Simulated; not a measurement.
## Single-point calculation of MoSe

- system: MoSe (F-43m, 2 atoms in the cell)
- method: DFT r2SCAN+U, scalar-relativistic, plane waves, PAW, Ueff = 4.38 eV on Mo d, spin-polarised

The structure was built on a prototype by a generator; it need not be a known phase. It belongs to a series of runs on one base structure; here: volume fm: 1.1 V/V0. Figures and captions count atoms from 1; the log counts them from 0 in places.

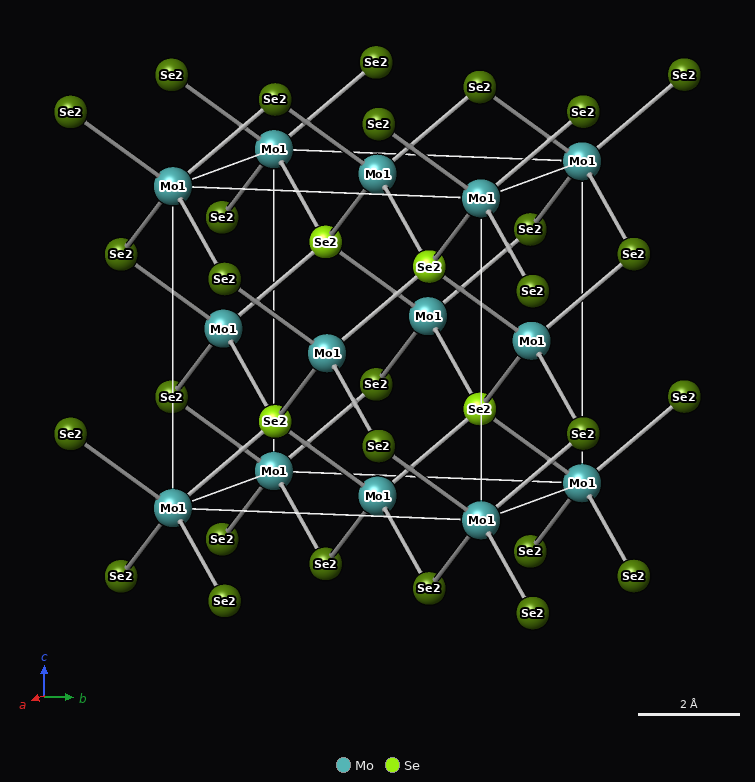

**Figure 1.** The structure as given in the input (ball-and-stick view of the cell 4 times as large as that of the calculation, set on its symmetry axes, seen slightly off an axis; neighbours outside the cell are drawn fainter; atoms are numbered from 1 in the order of the input). An atom can appear more than once, as a periodic image. Near neighbours in the periodic cell (some may lie outside the picture): Mo has 4 Se at 2.78 Å; Se has 4 Mo at 2.78 Å.

**Results in brief**

- outcome: converged
- space group (tolerance 0.01 Å): F-43m (216)
- electrons treated: 30
- free energy: −10442.6312 eV
- Fermi energy: 6.256 eV
- gap on the k-point mesh: none (metallic)
- net moment of the cell: 4.00 μB
- integrated absolute moment: 4.86 μB
- pressure: −3.64 GPa
- largest force (length of the vector): under 0.001 eV/Å
- hardware: 1 thread of Intel Xeon (Granite Rapids), 32 GiB of memory available, shared host
- wall time: 34 s
- peak memory: 0.85 GiB

The electronic state found may not be the lowest one. Warnings of the run: the state was not tested for a lower one.

**Input file**
```yaml
crystal:
  lattice:
    - [0.0, 3.2112430941, 3.2112430941]
    - [3.2112430941, 0.0, 3.2112430941]
    - [3.2112430941, 3.2112430941, 0.0]
  atoms:
    - { symbol: Mo, position: [0.0, 0.0, 0.0], spin: 2.0 }
    - { symbol: Se, position: [0.25, 0.25, 0.25] }
basis:
  ecutwfc: 500
kpoints:
  mp_grid: { grid: [12, 12, 12] }
hamiltonian:
  xc: r2scan
  hubbard: { sites: [{ species: Mo, l: d, u_eff: 4.38 }] }
scf:
  occupations: { method: gaussian, width: 0.1 }
output:
  forces: true
  stress: true
  eigenvalues: true
  populations: true
magnetization:
  spin_polarized: true
```

Command:
```bash
dft run input.yaml --threads 1 --pin off --max-ram 2560MiB --backend cpu --events-out ev --progress --plain --runs-dir out
```

**The program's output**
```
Mo: projections on atomic orbitals take those of the free atom [Ar 3d10] 4s2 4p6 4d5 5s1, of charge +0.00 (hamiltonian.pseudopotentials.projection_atoms); the dataset's partial waves leave at most 6.0e-6 of an orbital's norm unspanned inside its sphere
Se: projections on atomic orbitals take those of the free atom [Ar] 3d10 4s2 4p4, of charge +0.00 (hamiltonian.pseudopotentials.projection_atoms); the dataset's partial waves leave at most 2.3e-6 of an orbital's norm unspanned inside its sphere
Engine: dft, x86_64-unknown-linux-gnu
Pseudopotentials: kind: paw
Pseudopotential: Mo, paw, valence charge 14, recommended cutoff 500 eV (meta_gga), Mo.paw
Pseudopotential: Se, paw, valence charge 16, recommended cutoff 500 eV (meta_gga), Se.paw
Functional definition: r2SCAN
  parameter k0 = 0.174
  parameter k1 = 0.065
  parameter a1 = 4.9479
  exchange = r2scan_x(k0 = k0, k1 = k1, a1 = a1)
  correlation = r2scan_c
Crystal: 2 atoms, lattice volume = 66.229 Å³
Basis set: ecut = 500 eV, 1687 PW (Γ), exchange–correlation on 144×144×144 points (64 copies of the dense FFT grid, shifted against one another)
Bands: 20, of which v1, the nominal top of the filled ones, is band 15 counted from 1 (14 counted from 0)
Symmetry: 24 space group operations
Space group: F-43m (ITA 216), of the structure as read, at distance tolerance 4.0e-5 Å
Magnetic group: BNS 216.74 (UNI 1576), of the structure as read, at distance tolerance 4.0e-5 Å
k-points: 72 of 1728 (time reversal used)
Non-local potential: Mo, projectors of the file, l = 0: 3, l = 1: 2, l = 2: 2, l = 3: 1
Non-local potential: Se, projectors of the file, l = 0: 2, l = 1: 2, l = 2: 3, l = 3: 1
PAW form: soft (Blöchl's): semilocal exchange-correlation on the pseudo side does not see the compensation charge
PAW frozen core: Mo, regenerated for the run's functional (the file was generated under x = pbe(κ = 0.804, μ = 0.2195149727645171), c = pbe(β = 0.06672455060314922))
PAW frozen core: Se, regenerated for the run's functional (the file was generated under x = pbe(κ = 0.804, μ = 0.2195149727645171), c = pbe(β = 0.06672455060314922))
PAW one-centre angular grid: Mo, 590 points (default); XC on 160 Gauss nodes
PAW one-centre angular grid: Se, 590 points (default); XC on 160 Gauss nodes
Initial density: superposition of atomic densities (chi_scale 0.1, normalization cell)
Starting moments: Σ|m| = 2 μB on 1 of 2 sites
Initial wavefunctions: pseudopotential atomic-orbital guess
Functional: x = r2scan, c = r2scan; τ floored in thin density (d = 2e-4 eV/Å³)
SCF iter   1: F=—  HF=-10440.457768 eV  |F-HF|=—  |Δ(HF+E_count)|=         —  Δρ=4.55e-2 (↑2.77e-2 ↓4.55e-2)  dr2=2.23e0  dr2_τ=1.24e-1  dr2_m=6.28e-1  M=4.000 μB ∫|m|=4.051 μB  β_m=1.00  ethr=3.10e-3  ⟨swp⟩=5.5  Hψ=12506  notcnv=0
preconditioner: auto → Kerker (q_TF=auto, 2.391 Å⁻¹)  [metal: Δε(μ)=0.001 eV  Ē_g=8.018 eV  σ=0.100 eV  W_gap=0.01  n_scr=14 (ndim 8)  ℏωp=15.8 eV  f_vac=0.092  D(μ)=2.26/eV (n_scr^D=14)]
spin=Collinear: Kerker preconditioning applied to the charge; magnetization (m = ρ↑ − ρ↓) channel mixes plain (no charge-response kernel on spin).
SCF iter   2: F=—  HF=-10442.008071 eV  |F-HF|=—  |Δ(HF+E_count)|=    1.55e0  Δρ=1.73e-2 (↑8.62e-3 ↓1.73e-2)  dr2=7.97e-1  dr2_τ=5.88e-3  dr2_m=2.74e-2  M=4.000 μB ∫|m|=4.368 μB  β_m=1.00  ethr=3.10e-3  ⟨swp⟩=2.9  Hψ=6586  notcnv=0  defer=92  κ⁻¹=1.0e0(r=1)
SCF iter   3: F=—  HF=-10442.227111 eV  |F-HF|=—  |Δ(HF+E_count)|=   2.19e-1  Δρ=7.15e-3 (↑6.87e-3 ↓7.15e-3)  dr2=7.56e-2  dr2_τ=6.43e-3  dr2_m=1.54e-2  M=4.000 μB ∫|m|=4.609 μB  β_m=1.00  ethr=2.66e-3  ⟨swp⟩=2.5  Hψ=5039  notcnv=0  defer=92  κ⁻¹=3.4e-3(r=2)
SCF iter   4: F=—  HF=-10442.423322 eV  |F-HF|=—  |Δ(HF+E_count)|=   1.96e-1  Δρ=5.34e-3 (↑5.34e-3 ↓1.70e-3)  dr2=3.78e-2  dr2_τ=8.35e-4  dr2_m=3.80e-3  M=4.000 μB ∫|m|=4.746 μB  β_m=1.00  ethr=2.52e-4  ⟨swp⟩=2.5  Hψ=5544  notcnv=0  defer=92  κ⁻¹=1.3e-3(r=3)
SCF iter   5: F=—  HF=-10442.519743 eV  |F-HF|=—  |Δ(HF+E_count)|=   9.64e-2  Δρ=2.17e-3 (↑2.17e-3 ↓1.08e-3)  dr2=8.63e-3  dr2_τ=2.04e-4  dr2_m=4.91e-4  M=4.000 μB ∫|m|=4.787 μB  β_m=1.20  ethr=1.26e-4  ⟨swp⟩=2.3  Hψ=5191  notcnv=0  defer=95
Mixer restart at iter 5: flushing history
spin-set hold released at iteration 5 (site moments contracting): the magnetisation degrees of freedom join the quasi-Newton model from the next iteration; the mixer history was flushed
SCF iter   6: F=—  HF=-10442.573844 eV  |F-HF|=—  |Δ(HF+E_count)|=   5.41e-2  Δρ=1.50e-3 (↑1.50e-3 ↓1.08e-3)  dr2=7.18e-3  dr2_τ=4.82e-5  dr2_m=9.11e-5  M=4.000 μB ∫|m|=4.826 μB  β_m=1.20  ethr=2.88e-5  ⟨swp⟩=2.9  Hψ=4995  notcnv=0  defer=95  κ⁻¹=1.0e0(r=1)
SCF iter   7: F=—  HF=-10442.631236 eV  |F-HF|=—  |Δ(HF+E_count)|=   5.74e-2  Δρ=7.77e-4 (↑5.98e-4 ↓7.77e-4)  dr2=2.24e-3  dr2_τ=1.58e-5  dr2_m=6.18e-5  M=4.000 μB ∫|m|=4.898 μB  β_m=1.20  ethr=2.39e-5  ⟨swp⟩=2.0  Hψ=5347  notcnv=0  defer=95  κ⁻¹=6.5e-3(r=2)
SCF iter   8: F=—  HF=-10442.631024 eV  |F-HF|=—  |Δ(HF+E_count)|=   2.12e-4  Δρ=4.62e-4 (↑3.95e-4 ↓4.62e-4)  dr2=8.38e-4  dr2_τ=9.05e-6  dr2_m=1.44e-5  M=4.000 μB ∫|m|=4.887 μB  β_m=1.20  ethr=7.46e-6  ⟨swp⟩=2.2  Hψ=4447  notcnv=0  defer=95  κ⁻¹=4.8e-3(r=3)
SCF iter   9: F=—  HF=-10442.631115 eV  |F-HF|=—  |Δ(HF+E_count)|=   9.15e-5  Δρ=2.90e-4 (↑2.86e-4 ↓2.90e-4)  dr2=3.64e-4  dr2_τ=2.74e-6  dr2_m=3.30e-6  M=4.000 μB ∫|m|=4.883 μB  β_m=1.20  ethr=2.79e-6  ⟨swp⟩=1.9  Hψ=3942  notcnv=0  defer=95  κ⁻¹=1.7e-3(r=4)
SCF iter  10: F=—  HF=-10442.631168 eV  |F-HF|=—  |Δ(HF+E_count)|=   5.31e-5  Δρ=1.88e-4 (↑1.88e-4 ↓1.86e-4)  dr2=1.66e-4  dr2_τ=9.59e-7  dr2_m=1.10e-6  M=4.000 μB ∫|m|=4.883 μB  β_m=1.20  ethr=1.21e-6  ⟨swp⟩=1.5  Hψ=2894  notcnv=0  defer=95  κ⁻¹=5.8e-4(r=5)
SCF iter  11: F=—  HF=-10442.631210 eV  |F-HF|=—  |Δ(HF+E_count)|=   4.15e-5  Δρ=9.14e-5 (↑8.47e-5 ↓9.14e-5)  dr2=2.98e-5  dr2_τ=2.86e-7  dr2_m=4.35e-7  M=4.000 μB ∫|m|=4.884 μB  β_m=1.20  ethr=5.55e-7  ⟨swp⟩=3.0  Hψ=4836  notcnv=0  defer=95  κ⁻¹=9.8e-5(r=6)
SCF iter  12: F=—  HF=-10442.631215 eV  |F-HF|=—  |Δ(HF+E_count)|=   5.80e-6  Δρ=6.74e-5 (↑6.34e-5 ↓6.74e-5)  dr2=8.61e-6  dr2_τ=1.55e-7  dr2_m=3.67e-8  M=4.000 μB ∫|m|=4.884 μB  β_m=1.20  ethr=9.94e-8  ⟨swp⟩=2.1  Hψ=3574  notcnv=0  defer=95  κ⁻¹=2.3e-5(r=7)
SCF iter  13: F=—  HF=-10442.631217 eV  |F-HF|=—  |Δ(HF+E_count)|=   1.39e-6  Δρ=3.65e-5 (↑3.65e-5 ↓3.36e-5)  dr2=2.05e-6  dr2_τ=4.26e-8  dr2_m=8.34e-8  M=4.000 μB ∫|m|=4.883 μB  β_m=1.20  ethr=2.87e-8  ⟨swp⟩=2.0  Hψ=4791  notcnv=0  defer=95  κ⁻¹=8.5e-6(r=8)
SCF iter  14: F=—  HF=-10442.631218 eV  |F-HF|=—  |Δ(HF+E_count)|=   8.09e-7  Δρ=1.19e-5 (↑1.13e-5 ↓1.19e-5)  dr2=1.91e-7  dr2_τ=1.06e-8  dr2_m=4.97e-9  M=4.000 μB ∫|m|=4.884 μB  β_m=1.20  ethr=6.82e-9  ⟨swp⟩=2.5  Hψ=4112  notcnv=0  defer=95  κ⁻¹=2.9e-6(r=8)
SCF iter  15: F=—  HF=-10442.631218 eV  |F-HF|=—  |Δ(HF+E_count)|=   1.85e-7  Δρ=6.75e-6 (↑6.46e-6 ↓6.75e-6)  dr2=6.26e-8  dr2_τ=2.91e-9  dr2_m=1.30e-9  M=4.000 μB ∫|m|=4.884 μB  β_m=1.20  ethr=3.33e-10  ⟨swp⟩=7.6  Hψ=12930  notcnv=0  κ⁻¹=5.7e-5(r=8)
SCF iter  16: F=-10442.631218 eV  HF=-10442.631217 eV  |F-HF|=3.35e-8  |Δ(HF+E_count)|=   2.47e-8  Δρ=4.34e-6 (↑4.34e-6 ↓4.34e-6)  dr2=3.38e-8  dr2_τ=1.01e-9  dr2_m=2.06e-10  M=4.000 μB ∫|m|=4.884 μB  ethr=2.09e-10  ⟨swp⟩=4.5  Hψ=10406  notcnv=0
SCF 1 converged in 16 iterations: F = -10442.631218 eV  dr2 = 3.38e-8
  greatest PAW one-centre occupation: 1.002 electrons in one spin orbital (limit 2), on the Mo atom at site 0 (counted from 0), in its partial waves of l = 1
```

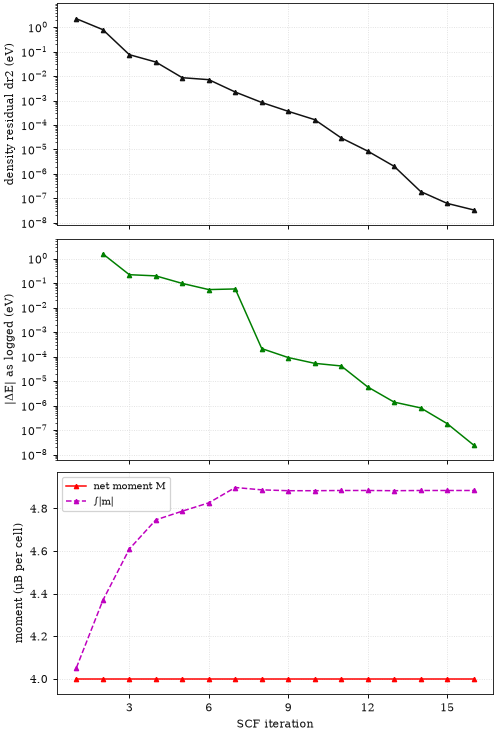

**Figure 2.** Convergence of the self-consistent field: density residual dr2, size of the energy change and magnetic moment against the SCF iteration. The residual falls at every step. The net moment stays at 4.0 μB per cell.

```
this state was not tested for a lower state beside it, because the mixer in use, unlike msr1, does not test its closes by its own steps (another_mixer; see scf.mixing.algorithm and scf.lower_state_search)
SCF converged after 16 iterations
Magnetization: 4.0000 μB (17.0000 up, 13.0000 down)
Absolute magnetization: 4.8596 μB (∫|ρ↑−ρ↓|, with the PAW one-centre terms)
Spin contamination: 0.3175 ħ² per cell (⟨S²⟩ above its minimum at these occupations)
Per-site moments (μB) at R_I (Å): [(3.393281352354323, 1.1471699651024012), (-0.3729543229402167, 1.1471699651024012)]
Free energy (F): -10442.631218 eV
Harris-Foulkes:  -10442.631217 eV  (|F-HF|=3.35e-8)
Internal energy: -10442.625973 eV  (E = F + TS)
E sigma→0 (E₀):  -10442.628595 eV
Entropy (-TS):   -0.005244 eV (-2.622 meV/atom)
Fermi energy:    6.255937 eV
--- Per-component energies (eV) ---
  E_band       = -685.016801
  E_kinetic    = 556.941597
  E_local      = -4305.303764  (includes V_loc(G=0)·N_el)
  E_nonlocal   = -445.888483
  E_hartree    = 1897.704445
  E_xc         = -273.782442
  E_vxc        = -358.777957  (∫ρ·V_xc dr)
  E_hubbard    = 1.336243  (on-site DFT+U / exact-exchange correction)
  E_vhub       = -7.924765  (the Hubbard potential's part of the band-sum identity)
  E_paw        = -5145.714128  (= ΣΔE_a)
  E_vpaw       = 57.427959  (= ΣTr[D̂ρ^β])
  E_aug_tail   = -0.000199  (compensation charges beyond the density's cutoff)
  E_vtau       = 23.092765  (kinetic-family band-sum trace: ∫τ·v_τ [+ j·A + Jᵃ·Aᵃ] dr)
  E_ewald      = -2725.933269
  E_core_change = -1.985974  (= ΣΔE_core)
  E_smearing   = -0.005244  (= −TS)
  E_closure    = 0.000000  (closes the sum)
  Σ components = -10442.631218   (vs F -10442.631218, Δ=0.00e0)
--- Forces (eV/Å), atoms counted from 1 ---
  atom   1  Mo     0.00000000    -0.00000000    -0.00000000
  atom   2  Se    -0.00000000    -0.00000000    -0.00000000
  max |Σ_I F_I| component: 1.04e-16 eV/Å
--- Stress (GPa, compression-positive) ---
       -3.643663       0.000000       0.000000
       -0.000000      -3.643663      -0.000000
        0.000000      -0.000000      -3.643663
  P = ⅓ Tr σ = -3.6437 GPa (-36.437 kbar)
--- Band table (eV; the first three rows and the last of 144) ---
  k-point 0 ↑: bands = ["-56.9910", "-42.0398", "-42.0398", "-42.0398", "-42.0352", "-42.0352", "-30.5858", "-30.5858", "-30.5858", "-6.8088", "1.7284", "1.7284", "1.7284", "3.1066", "3.1066", "6.8895", "7.9440", "7.9440", "7.9440", "12.8826"]
  k-point 1 ↑: bands = ["-56.9910", "-42.0398", "-42.0398", "-42.0398", "-42.0351", "-42.0351", "-30.5864", "-30.5859", "-30.5859", "-6.7948", "1.7164", "1.7508", "1.7508", "3.1035", "3.1035", "6.8225", "7.8732", "7.8732", "7.9638", "12.6965"]
  k-point 2 ↑: bands = ["-56.9910", "-42.0398", "-42.0398", "-42.0397", "-42.0351", "-42.0351", "-30.5881", "-30.5861", "-30.5861", "-6.7572", "1.7069", "1.8075", "1.8075", "3.1074", "3.1074", "6.4552", "7.6738", "7.6738", "8.1896", "12.3653"]
  k-point 71 ↓: bands = ["-53.9804", "-42.1103", "-42.1102", "-42.1102", "-42.1075", "-42.1074", "-27.1272", "-27.1226", "-27.1212", "-6.8460", "2.9942", "3.1669", "3.5820", "9.5244", "10.4822", "11.3963", "11.4336", "12.1244", "13.6603", "14.0517"]
Occupation matrices written to [file]
--- Löwdin populations: 2 sites ---
  site symbol       q [e]    m [muB]
     0     Mo     13.3287     4.4485
     1     Se     16.5591    -0.5295
  spilling = 0.003740 (of n_electrons = 30.000000)
```

**File populations.tsv**
```
# site	symbol	l	j	q_up	q_dn
# orbitals = lowdin
# n_electrons = 30.000000
# spilling = 0.003740
# projection_atom_Mo: [Ar 3d10] 4s2 4p6 4d5 5s1
# projection_atom_Se: [Ar] 3d10 4s2 4p4
0	Mo	0_4S	-	0.996386	0.996378
0	Mo	0_5S	-	0.310184	0.190732
0	Mo	1_4P	-	2.997019	2.998064
0	Mo	2_4D	-	4.585025	0.254936
1	Se	0_4S	-	0.934388	0.907816
1	Se	1_4P	-	2.080438	2.636577
1	Se	2_3D	-	4.999962	4.999886
```

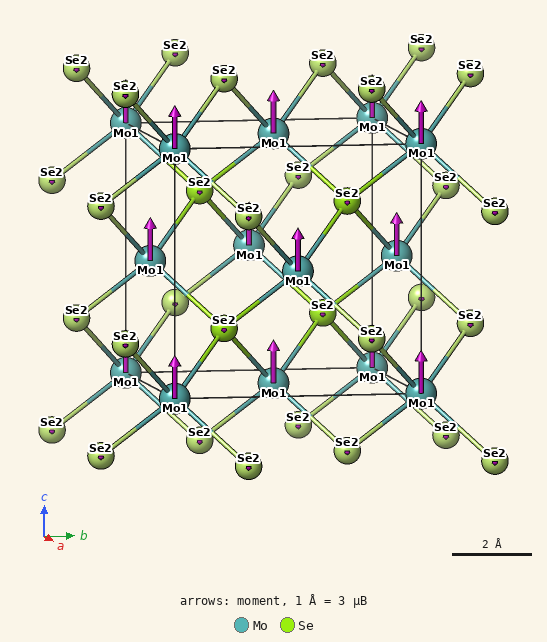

**Figure 3.** Magnetic moments of the sites as pink arrows (ball-and-stick view of the cell 4 times as large as that of the calculation, set on its symmetry axes, seen slightly off an axis; neighbours outside the cell are drawn fainter; atoms are numbered from 1 in the order of the input); small moments hardly show. The run is collinear, so the axis drawn is arbitrary. Site moments: Mo1 (3.39 μB); Se2 (−0.37 μB). They are counted near the atoms and needn't add up to the moment of the cell.

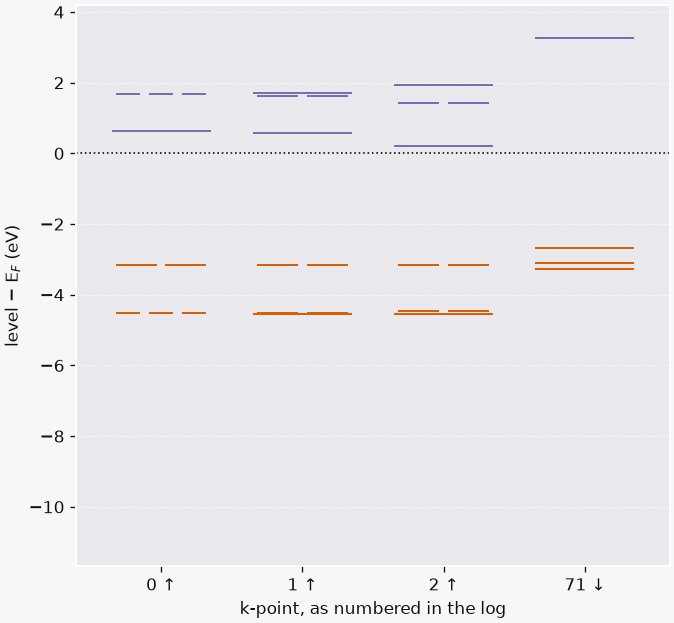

**Figure 4.** Kohn–Sham levels near the Fermi level (dotted) at the few k-points that the log prints; levels within 0.02 eV of each other stand side by side. The system is metallic on the full mesh.
